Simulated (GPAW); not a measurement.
# 2H-TaSe2 monolayer: work function by functional and basis

Wanted: work functions and dipole of 2H-TaSe2 monolayer, with the cost of each level.

Program: GPAW 26.7.0. Level of theory: GPAW, PAW setups; layer in a repeated cell with vacuum, relaxation of atoms and in-plane cell, in the first sound run; inputs show where later runs differ. Results are calculated unless marked as measured.

**1. Starting point**

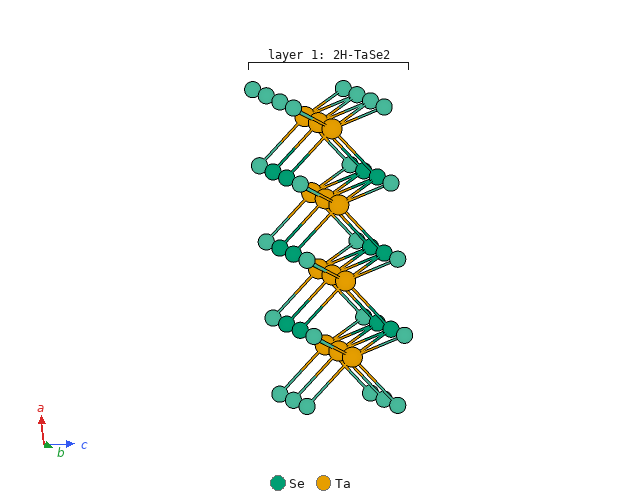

The starting structure, seen from the side, with the c axis across the page (selenium teal, tantalum orange). 3×2×1 cells are drawn. Some periodic images of atoms are drawn too.

The cell holds 3 atoms: 2 Se and 1 Ta. Cell: a = 3.470 Å, b = 3.470 Å, c = 19.768 Å, α = 90.0°, β = 90.0°, γ = 120.0°. Vacuum lies along c.

**2. Relaxation**

Forces are removed first; all later runs use this geometry.

The input, run.py:

```python
import json
import numpy as np
from ase import Atoms
from ase.filters import FrechetCellFilter
from ase.optimize import BFGS
from gpaw import GPAW, PW

slab = Atoms(
    ['Se', 'Ta', 'Se'],
    positions=[
        [-0.00000, 2.00341, 8.00000],
        [0.00000, 0.00000, 9.88384],
        [-0.00000, 2.00341, 11.76769]],
    cell=[[3.47, 0.0, 0.0], [-1.735, 3.00511, 0.0], [0.0, 0.0, 19.7677]],
    pbc=[True, True, True])

slab.calc = GPAW(mode=PW(600), xc='PBE', kpts={'size': (9, 9, 1), 'gamma': True},
                 occupations={'name': 'fermi-dirac', 'width': 0.05}, nbands='160%',
                 convergence={'density': 1e-05}, maxiter=200,
                 symmetry={'tolerance': 1e-3}, txt='slab.txt')
result = {}
# The in-plane cell is free; stress needs a cell that repeats along all three vectors
path = []
opt = BFGS(FrechetCellFilter(slab, mask=[1, 1, 0, 0, 0, 1]), maxstep=0.2)
opt.attach(lambda: path.append((slab.get_potential_energy(), slab.positions.tolist(), slab.get_forces().tolist())))
result['relaxed'] = bool(opt.run(fmax=0.02, steps=45))
result['path'] = path
result['cell'] = slab.cell.tolist()
print('in-plane lattice', slab.cell.cellpar().round(4)[[0, 1, 5]])
energy = slab.get_potential_energy()
fermi = slab.calc.get_fermi_level()
v = slab.calc.get_electrostatic_potential().mean((0, 1)) - fermi
n = slab.calc.get_pseudo_density().mean((0, 1))
L = slab.cell[2, 2]
z = np.arange(len(v)) * L / len(v)
low, high = slab.positions[:, 2].min(), slab.positions[:, 2].max()
below, above = np.interp([low - 5.8, high + 5.8], z, v)
slopes = [np.interp(x, z, np.gradient(v, z)) for x in (low - 5.8, high + 5.8)]
eps = np.array([[slab.calc.get_eigenvalues(k, s) for k in range(len(slab.calc.get_ibz_k_points()))]
                for s in range(slab.calc.get_number_of_spins())]) - fermi
top, bottom = eps[eps < 0].max(), eps[eps > 0].min()
dipole = slab.get_dipole_moment()[2]
print(f'energy {energy:.4f} eV, Fermi level {fermi:.4f} eV, dipole {dipole:.5f} e A')
print(f'potential 5.8 A off the faces, from the Fermi level: lower {below:.4f} eV, upper {above:.4f} eV')
print(f'slope of the potential there: lower {slopes[0]:.5f}, upper {slopes[1]:.5f} eV/A')
print(f'nearest levels on the mesh: {top:.4f} and {bottom:.4f} eV')
print('magnetic moment', round(slab.get_magnetic_moment(), 3))
result.update(energy=energy, fermi=fermi, dipole=dipole, below=below, above=above, slopes=slopes, edges=[top, bottom],
              z=z.tolist(), v=v.tolist(), n=n.tolist(), positions=slab.positions.tolist(),
              forces=slab.get_forces(apply_constraint=False).tolist(), moments=slab.get_magnetic_moments().tolist())
json.dump(result, open('result.json', 'w'))
```

On the command line:

```bash
OMP_NUM_THREADS=1 OPENBLAS_NUM_THREADS=1 python run.py
```

Log:

```text
Step          Energy          fmax
BFGS:    0      -18.765240        2.434741
BFGS:    1      -18.939627        2.080755
BFGS:    2      -19.237842        0.967736
BFGS:    3      -19.288279        0.343509
BFGS:    4      -19.295264        0.360227
BFGS:    5      -19.310621        0.250323
BFGS:    6      -19.315033        0.102723
BFGS:    7      -19.316066        0.018390
in-plane lattice [  3.4746   3.4746 120.    ]
energy -19.3047 eV, Fermi level -1.3464 eV, dipole -0.00001 e A
potential 5.8 A off the faces, from the Fermi level: lower 5.3921 eV, upper 5.3927 eV
slope of the potential there: lower -0.00014, upper -0.00012 eV/A
nearest levels on the mesh: -0.0024 and 0.0181 eV
magnetic moment 0.0
```

It took 3.7 min on 1 thread of Arm Neoverse V1, shared host; peak memory 0.31 GiB.

Numbers from this step:

- dipole along the normal: -1.45e-5 e·Å
- levels nearest the Fermi level on the mesh: -0.002438, 0.01811 eV from the Fermi level

Table of electrostatic potential energy of an electron (without an applied field's), less the Fermi level, planar mean by z:

| z (Å) | electrostatic potential energy of an electron (without an applied field's), less the Fermi level, planar mean (eV) |
| --- | --- |
| 0 | 5.39 |
| 2 | 5.39 |
| 4 | 5.39 |
| 6 | 5.33 |
| 8 | -13.9 |
| 10 | -18.1 |
| 12 | -6.42 |
| 14 | 5.36 |
| 16 | 5.39 |
| 18 | 5.39 |

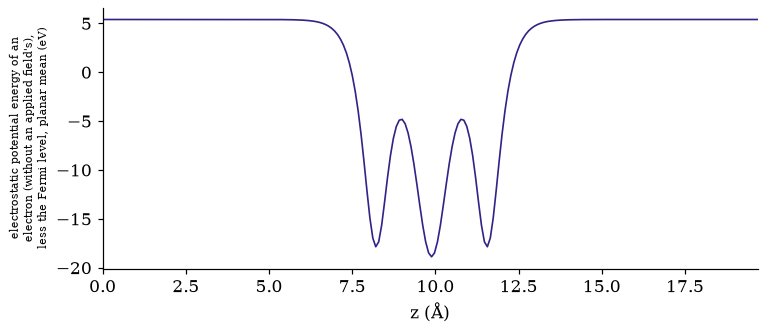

Electrostatic potential energy of an electron (without an applied field's), less the Fermi level, planar mean against z.

The pseudo valence density, planar mean oscillates, so the rows of the table below give means over windows of 1 Å about each position, cut where the curve ends. Its maxima inside the range that stand out by 2 % of the span (Å: e/Å³): 7.8: 0.346, 8.6: 0.432, 9.9: 1.12, 11.1: 0.432, 12.0: 0.346. Its minima: 8.1: 0.217, 9.0: 0.396, 10.8: 0.396, 11.6: 0.217.

The pseudo valence density, planar mean by z; means over each step:

| z (Å) | pseudo valence density, planar mean (e/Å³) |
| --- | --- |
| 4 | 1.2e-5 |
| 5 | 2.3e-4 |
| 6 | 0.00467 |
| 7 | 0.0885 |
| 8 | 0.288 |
| 9 | 0.455 |
| 10 | 0.853 |
| 11 | 0.392 |
| 12 | 0.261 |
| 13 | 0.0469 |
| 14 | 0.00234 |
| 15 | 1.1e-4 |
| 16 | 5.9e-6 |

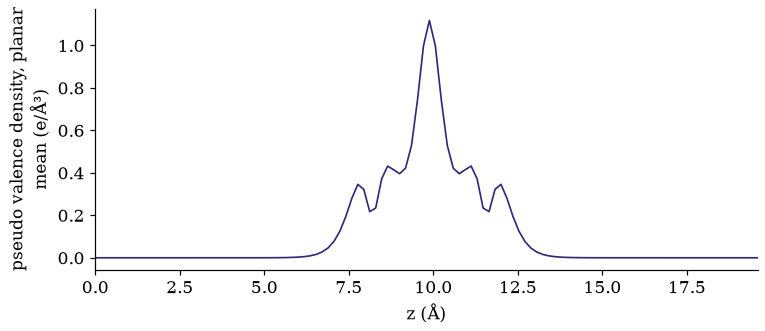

Pseudo valence density, planar mean against z.

The relaxation lowered the energy of the cell by 0.556 eV (energies extrapolated to zero smearing; the optimiser's log prints free energies). The largest force left on a free atom is 0.018 eV/Å.

**3. Plane waves, PBE**

With the geometry fixed, the planar mean of the potential gives the vacuum level on each side.

This step: GPAW, PAW setups; slab in vacuum (GPAW 26.7.0).

The cell differs from the one that the last finished run ended in (c 19.768 → 19.348 Å).

Changes to run.py since step 2:

```diff
@@ -3,4 +3,2 @@
 from ase import Atoms
-from ase.filters import FrechetCellFilter
-from ase.optimize import BFGS
 from gpaw import GPAW, PW
@@ -10,21 +8,14 @@
     positions=[
-        [-0.00000, 2.00341, 8.00000],
-        [0.00000, 0.00000, 9.88384],
-        [-0.00000, 2.00341, 11.76769]],
-    cell=[[3.47, 0.0, 0.0], [-1.735, 3.00511, 0.0], [0.0, 0.0, 19.7677]],
-    pbc=[True, True, True])
+        [0.00000, 2.00608, 8.00000],
+        [-0.00000, -0.00000, 9.67415],
+        [0.00000, 2.00608, 11.34832]],
+    cell=[[3.47462, 0.0, 0.0], [-1.73731, 3.00911, 0.0], [0.0, 0.0, 19.3483]],
+    pbc=[True, True, False])
 
-slab.calc = GPAW(mode=PW(600), xc='PBE', kpts={'size': (9, 9, 1), 'gamma': True},
+slab.calc = GPAW(mode=PW(400), xc='PBE', kpts={'size': (9, 9, 1), 'gamma': True},
                  occupations={'name': 'fermi-dirac', 'width': 0.05}, nbands='160%',
                  convergence={'density': 1e-05}, maxiter=200,
+                 poissonsolver={'dipolelayer': 'xy'},
                  symmetry={'tolerance': 1e-3}, txt='slab.txt')
 result = {}
-# The in-plane cell is free; stress needs a cell that repeats along all three vectors
-path = []
-opt = BFGS(FrechetCellFilter(slab, mask=[1, 1, 0, 0, 0, 1]), maxstep=0.2)
-opt.attach(lambda: path.append((slab.get_potential_energy(), slab.positions.tolist(), slab.get_forces().tolist())))
-result['relaxed'] = bool(opt.run(fmax=0.02, steps=45))
-result['path'] = path
-result['cell'] = slab.cell.tolist()
-print('in-plane lattice', slab.cell.cellpar().round(4)[[0, 1, 5]])
 energy = slab.get_potential_energy()
```

Log:

```text
energy -19.2770 eV, Fermi level -1.2596 eV, dipole 0.00028 e A
potential 5.8 A off the faces, from the Fermi level: lower 5.3949 eV, upper 5.3923 eV
slope of the potential there: lower -0.00001, upper 0.00001 eV/A
nearest levels on the mesh: -0.0024 and 0.0181 eV
magnetic moment 0.0
```

Wall time 25 s (1 thread); peak memory 0.19 GiB.

Numbers from this step:

* dipole along the normal: 2.76e-4 e·Å
* levels nearest the Fermi level on the mesh: -0.002441, 0.01806 eV from the Fermi level
* upper work function: 5.392 eV
* lower work function: 5.395 eV

Electrostatic potential energy of an electron (without an applied field's), less the Fermi level, planar mean against z:

| z (Å) | electrostatic potential energy of an electron (without an applied field's), less the Fermi level, planar mean (eV) |
| --- | --- |
| 0 | 5.39 |
| 2 | 5.39 |
| 4 | 5.39 |
| 6 | 5.28 |
| 8 | -17.6 |
| 10 | -14.3 |
| 12 | -1.39 |
| 14 | 5.38 |
| 16 | 5.39 |
| 18 | 5.39 |

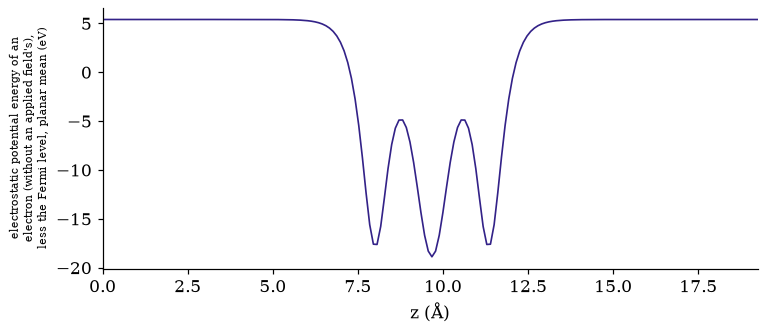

Electrostatic potential energy of an electron (without an applied field's), less the Fermi level, planar mean against z.

The pseudo valence density, planar mean oscillates, so the rows of the table below give means over windows of 1 Å about each position, cut where the curve ends. Its maxima inside the range that stand out by 2 % of the span (Å: e/Å³): 7.5: 0.338, 8.4: 0.425, 9.7: 1.12, 11.0: 0.425, 11.8: 0.338. Its minima: 8.0: 0.202, 8.8: 0.396, 10.5: 0.396, 11.4: 0.202.

The pseudo valence density, planar mean by z; means over each step:

| z (Å) | pseudo valence density, planar mean (e/Å³) |
| --- | --- |
| 4 | 2.2e-5 |
| 5 | 4.4e-4 |
| 6 | 0.00920 |
| 7 | 0.143 |
| 8 | 0.314 |
| 9 | 0.549 |
| 10 | 0.765 |
| 11 | 0.352 |
| 12 | 0.232 |
| 13 | 0.0258 |
| 14 | 0.00125 |
| 15 | 6.3e-5 |

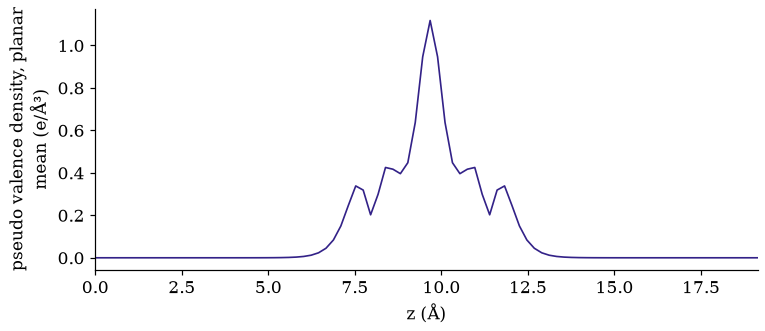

Pseudo valence density, planar mean, plotted against z.

The potential is flat to 1.3e-5 eV/Å where it is read, so the vacuum is wide enough.

**4. Self-consistent run: xc = "RPBE"**

The same geometry under RPBE, to see how far the functional moves the levels against the vacuum.

Changes to run.py since step 3:

```diff
@@ -14,3 +14,3 @@
 
-slab.calc = GPAW(mode=PW(400), xc='PBE', kpts={'size': (9, 9, 1), 'gamma': True},
+slab.calc = GPAW(mode=PW(400), xc='RPBE', kpts={'size': (9, 9, 1), 'gamma': True},
                  occupations={'name': 'fermi-dirac', 'width': 0.05}, nbands='160%',
```

Log:

```text
energy -18.1822 eV, Fermi level -1.1548 eV, dipole 0.00028 e A
potential 5.8 A off the faces, from the Fermi level: lower 5.2903 eV, upper 5.2877 eV
slope of the potential there: lower -0.00001, upper 0.00001 eV/A
nearest levels on the mesh: -0.1113 and 0.0003 eV
magnetic moment 0.0
```

Elapsed: 26 s, on 1 thread; peak memory 0.19 GiB.

Numbers from this step:

| Item | Value |
| --- | --- |
| dipole along the normal | 2.75e-4 e·Å |
| levels nearest the Fermi level on the mesh | -0.1113, 3.09e-4 eV from the Fermi level |
| upper work function | 5.288 eV |
| lower work function | 5.290 eV |

The electrostatic potential energy of an electron (without an applied field's), less the Fermi level, planar mean by z:

| z (Å) | electrostatic potential energy of an electron (without an applied field's), less the Fermi level, planar mean (eV) |
| --- | --- |
| 0 | 5.29 |
| 1 | 5.29 |
| 2 | 5.29 |
| 3 | 5.29 |
| 4 | 5.29 |
| 5 | 5.28 |
| 6 | 5.17 |
| 7 | 2.85 |
| 8 | -17.7 |
| 9 | -6.84 |
| 10 | -14.4 |
| 11 | -11.0 |
| 12 | -1.49 |
| 13 | 4.95 |
| 14 | 5.27 |
| 15 | 5.29 |
| 16 | 5.29 |
| 17 | 5.29 |
| 18 | 5.29 |
| 19 | 5.29 |

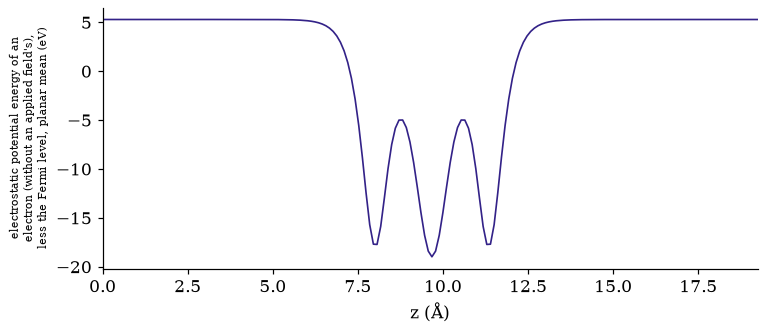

Electrostatic potential energy of an electron (without an applied field's), less the Fermi level, planar mean against z.

The pseudo valence density, planar mean oscillates, so the rows of the table below give means over windows of 2 Å about each position, cut where the curve ends. Its maxima inside the range that stand out by 2 % of the span (Å: e/Å³): 7.5: 0.338, 8.4: 0.425, 9.7: 1.12, 11.0: 0.425, 11.8: 0.338. Its minima: 8.0: 0.203, 8.8: 0.396, 10.5: 0.396, 11.4: 0.203.

Table of pseudo valence density, planar mean by z; means over each step:

| z (Å) | pseudo valence density, planar mean (e/Å³) |
| --- | --- |
| 4 | 5.6e-5 |
| 6 | 0.0215 |
| 8 | 0.316 |
| 10 | 0.656 |
| 12 | 0.199 |
| 14 | 0.00306 |
| 16 | 8.2e-6 |

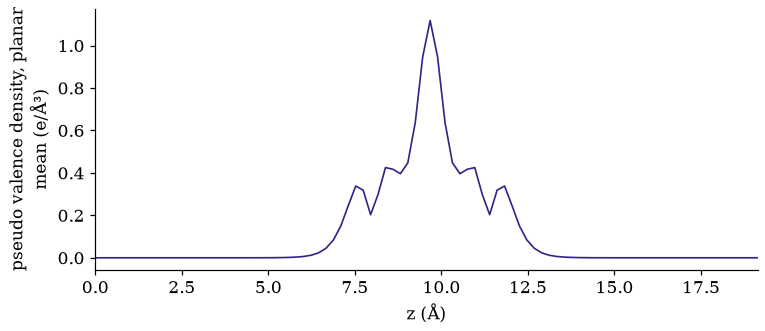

Pseudo valence density, planar mean against z.

Force by atom:

| atom | x (eV/Å) | y (eV/Å) | z (eV/Å) | size |
| --- | --- | --- | --- | --- |
| Se1 | 0.000 | 0.000 | -0.232 | 0.232 |
| Ta2 | 0.000 | 0.000 | 0.000 | 0.000 |
| Se3 | 0.000 | 0.000 | 0.232 | 0.232 |

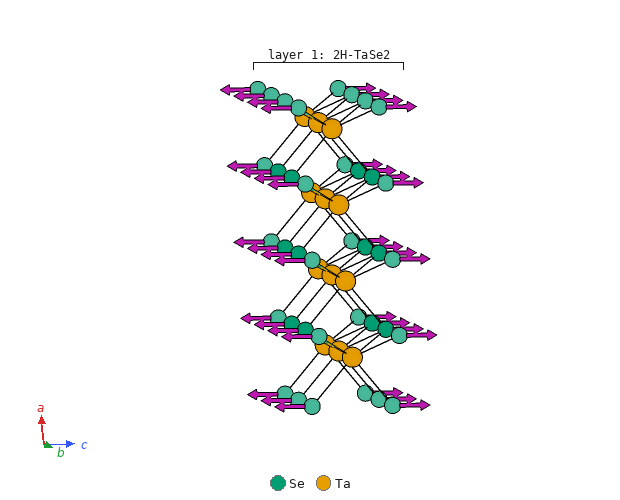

Force as arrows, the longest 0.232 eV/Å. 3×2×1 cells are drawn. Some periodic images of atoms are drawn too.

The upper face's work function is 5.288 eV, against 5.392 eV in the first plane-wave PBE run at this geometry.

**5. Self-consistent run: xc = "vdW-DF2"**

The same geometry under vdW-DF2, to see how far the functional moves the levels against the vacuum (the van der Waals functionals take revPBE setups).

Changes to run.py since step 4:

```diff
@@ -14,3 +14,3 @@
 
-slab.calc = GPAW(mode=PW(400), xc='RPBE', kpts={'size': (9, 9, 1), 'gamma': True},
+slab.calc = GPAW(mode=PW(400), xc='vdW-DF2', kpts={'size': (9, 9, 1), 'gamma': True},
                  occupations={'name': 'fermi-dirac', 'width': 0.05}, nbands='160%',
```

Log:

```text
energy -298.0894 eV, Fermi level -1.4272 eV, dipole 0.00028 e A
potential 5.8 A off the faces, from the Fermi level: lower 5.6973 eV, upper 5.6948 eV
slope of the potential there: lower -0.00007, upper 0.00007 eV/A
nearest levels on the mesh: -0.0287 and 0.0292 eV
magnetic moment 0.0
```

Elapsed: 35 s, on 1 thread; peak memory 0.34 GiB.

Numbers from this step:

```
dipole along the normal                    : 2.76e-4 e·Å
levels nearest the Fermi level on the mesh : -0.02870, 0.02915 eV from the Fermi level
upper work function                        : 5.695 eV
lower work function                        : 5.697 eV
```

The upper face's work function is 5.695 eV, against 5.392 eV in the first plane-wave PBE run at this geometry.

**6. Self-consistent run: xc = "revPBE"**

The same geometry under revPBE, to see how far the functional moves the levels against the vacuum.

Changes to run.py since step 5:

```diff
@@ -14,3 +14,3 @@
 
-slab.calc = GPAW(mode=PW(400), xc='vdW-DF2', kpts={'size': (9, 9, 1), 'gamma': True},
+slab.calc = GPAW(mode=PW(400), xc='revPBE', kpts={'size': (9, 9, 1), 'gamma': True},
                  occupations={'name': 'fermi-dirac', 'width': 0.05}, nbands='160%',
```

Log:

```text
energy -18.3417 eV, Fermi level -1.1657 eV, dipole 0.00028 e A
potential 5.8 A off the faces, from the Fermi level: lower 5.2926 eV, upper 5.2900 eV
slope of the potential there: lower -0.00001, upper 0.00001 eV/A
nearest levels on the mesh: -0.0004 and 0.0153 eV
magnetic moment 0.0
```

Wall time 25 s (1 thread); peak memory 0.19 GiB.

Numbers from this step:

```
dipole along the normal                    : 2.75e-4 e·Å
levels nearest the Fermi level on the mesh : -3.75e-4, 0.01535 eV from the Fermi level
upper work function                        : 5.290 eV
lower work function                        : 5.293 eV
```

Table of electrostatic potential energy of an electron (without an applied field's), less the Fermi level, planar mean by z:

| z (Å) | electrostatic potential energy of an electron (without an applied field's), less the Fermi level, planar mean (eV) |
| --- | --- |
| 0 | 5.29 |
| 2 | 5.29 |
| 4 | 5.29 |
| 6 | 5.18 |
| 8 | -17.7 |
| 10 | -14.3 |
| 12 | -1.47 |
| 14 | 5.27 |
| 16 | 5.29 |
| 18 | 5.29 |

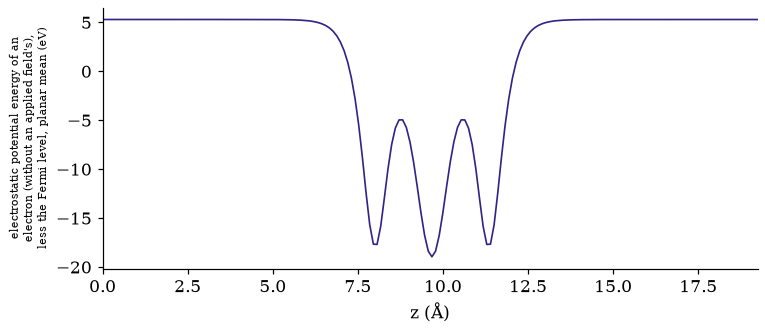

Electrostatic potential energy of an electron (without an applied field's), less the Fermi level, planar mean, plotted against z.

The upper face's work function is 5.290 eV, against 5.392 eV in the first plane-wave PBE run at this geometry.

**7. Self-consistent run: xc = "LDA"**

The same geometry under LDA, to see how far the functional moves the levels against the vacuum.

Changes to run.py since step 6:

```diff
@@ -14,3 +14,3 @@
 
-slab.calc = GPAW(mode=PW(400), xc='revPBE', kpts={'size': (9, 9, 1), 'gamma': True},
+slab.calc = GPAW(mode=PW(400), xc='LDA', kpts={'size': (9, 9, 1), 'gamma': True},
                  occupations={'name': 'fermi-dirac', 'width': 0.05}, nbands='160%',
```

Log:

```text
energy -21.5131 eV, Fermi level -1.5540 eV, dipole 0.00028 e A
potential 5.8 A off the faces, from the Fermi level: lower 5.6734 eV, upper 5.6709 eV
slope of the potential there: lower -0.00001, upper 0.00001 eV/A
nearest levels on the mesh: -0.0091 and 0.0320 eV
magnetic moment 0.0
```

Run time: 24 s. Hardware: 1 thread; peak memory 0.18 GiB.

This step gave:

| Quantity | Value |
| --- | --- |
| dipole along the normal | 2.79e-4 e·Å |
| levels nearest the Fermi level on the mesh | -0.009083, 0.03199 eV from the Fermi level |
| upper work function | 5.671 eV |
| lower work function | 5.673 eV |

The electrostatic potential energy of an electron (without an applied field's), less the Fermi level, planar mean by z:

| z (Å) | electrostatic potential energy of an electron (without an applied field's), less the Fermi level, planar mean (eV) |
| --- | --- |
| 0 | 5.67 |
| 1 | 5.67 |
| 2 | 5.67 |
| 3 | 5.67 |
| 4 | 5.67 |
| 5 | 5.67 |
| 6 | 5.56 |
| 7 | 3.23 |
| 8 | -17.3 |
| 9 | -6.37 |
| 10 | -13.9 |
| 11 | -10.5 |
| 12 | -1.10 |
| 13 | 5.34 |
| 14 | 5.66 |
| 15 | 5.67 |
| 16 | 5.67 |
| 17 | 5.67 |
| 18 | 5.67 |
| 19 | 5.67 |

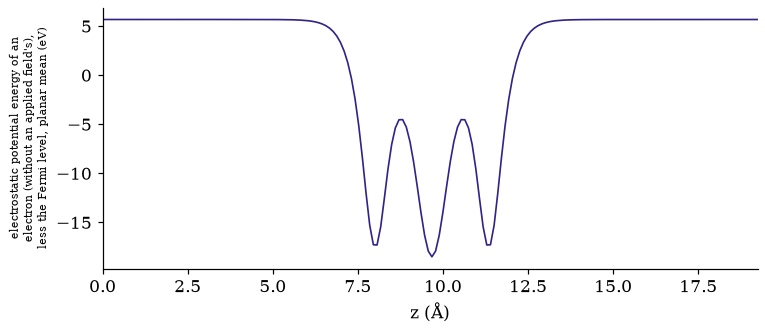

Electrostatic potential energy of an electron (without an applied field's), less the Fermi level, planar mean, plotted against z.

The upper face's work function is 5.671 eV, against 5.392 eV in the first plane-wave PBE run at this geometry.

(Part 1 of 2 ends here.)

[Logs are printed without paths, hosts, clocks, repeated set-up lines and the standing remarks that a program may print on its own settings, such as how far it seeks lower states.]

[Hosts, paths, dates, database ids (printed as entryN), source tags and the programs' standing remarks are cut or masked in the printed files.]
